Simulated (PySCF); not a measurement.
# Run report: LiCl, geometry relaxation

LiCl (lithium chloride), computed with PBE0-D3(BJ)/def2-SVP geometry optimisation, gas phase (PySCF 2.14.0).

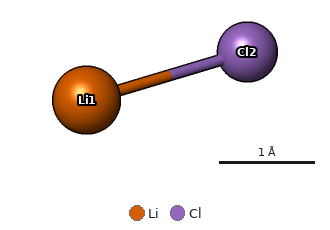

**Figure 1.** The structure as given in the input (ball-and-stick view, seen at a tilt; atoms are numbered from 1 in the order of the input). Sticks mark near contacts. Bond lengths as drawn: Cl–Li 1.96 Å.

Summary:

| quantity | value |
| --- | --- |
| outcome | converged |
| total energy | −467.470363 hartree |
| dipole moment | 6.59 D |
| point group | C*v |
| hardware | 1 CPU thread, shared host |
| wall time | 1.1 s |
| peak memory | 0.23 GiB |

The input:
```
{"job": {"xc": "PBE0", "basis": "def2-SVP", "d3": "d3bj", "grid": 1, "kind": "geom"}, "charge": 0, "multiplicity": 1}
Li     0.981370    -0.005170    -0.006410
Cl    -0.975850     0.007710    -0.021880
```

The first line tells a small driver script what to run in PySCF; the rest is the geometry in Å.

Command:
```bash
OMP_NUM_THREADS=1 python <driver script> task.json out
```

What the program printed:
```
step   0  E = -467.46993024  max force = 0.010127
step   1  E = -467.47031618  max force = 0.003142
step   2  E = -467.47036257  max force = 0.000249
step   3  E = -467.47036308  max force = 0.000011
optimisation converged
```

Trajectory as extended XYZ (Å, eV, eV/Å), 4 frames, from step=0 to step=3:
```
2
Properties=species:S:1:pos:R:3:forces:R:3 step=0 energy=-12720.50473
Li    0.9814   -0.0052   -0.0064    0.5208  -0.0039   0.0047
Cl   -0.9758    0.0077   -0.0219   -0.5208   0.0039  -0.0047
2
Properties=species:S:1:pos:R:3:forces:R:3 step=1 energy=-12720.51523
Li    0.9973   -0.0055   -0.0060    0.1616  -0.0016   0.0019
Cl   -0.9918    0.0080   -0.0223   -0.1616   0.0016  -0.0019
2
Properties=species:S:1:pos:R:3:forces:R:3 step=2 energy=-12720.51649
Li    1.0045   -0.0059   -0.0056    0.0128  -0.0005   0.0006
Cl   -0.9990    0.0084   -0.0227   -0.0128   0.0005  -0.0006
2
Properties=species:S:1:pos:R:3:forces:R:3 step=3 energy=-12720.51650
Li    1.0051   -0.0061   -0.0053    0.0004  -0.0005   0.0005
Cl   -0.9996    0.0086   -0.0230   -0.0004   0.0005  -0.0005
```

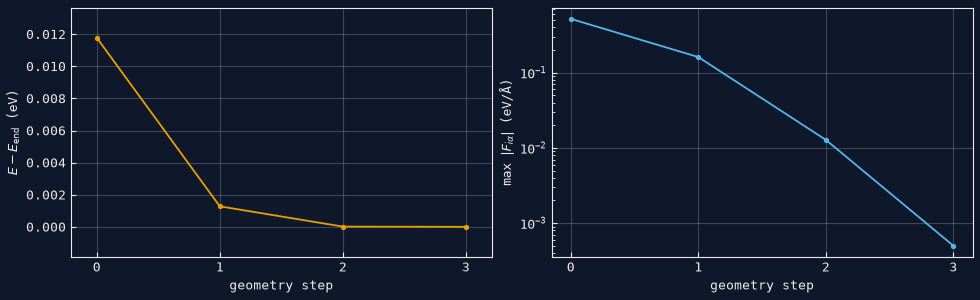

**Figure 2.** Progress of the relaxation, step by step (steps are counted from 0).

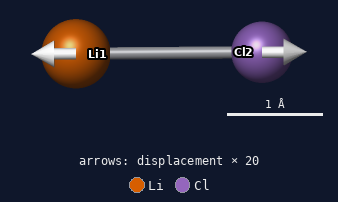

**Figure 3.** The starting structure with the displacements as white arrows, magnified 20 times (ball-and-stick view, seen at a tilt). The two geometries are laid on each other by the best rigid fit. The largest moves after the best rigid fit, 0.024 Å, are those of Li1 and Cl2. By element the largest moves are Cl 0.024 Å, Li 0.024 Å. Among the contacts that change: Li1–Cl2 1.957 → 2.005 Å. Over 3 geometry steps the energy falls by 0.012 eV. Largest force component: 0.52 eV/Å at the start, 0.0005 eV/Å at the end. (Atoms are counted from 1 in the order of the input.)
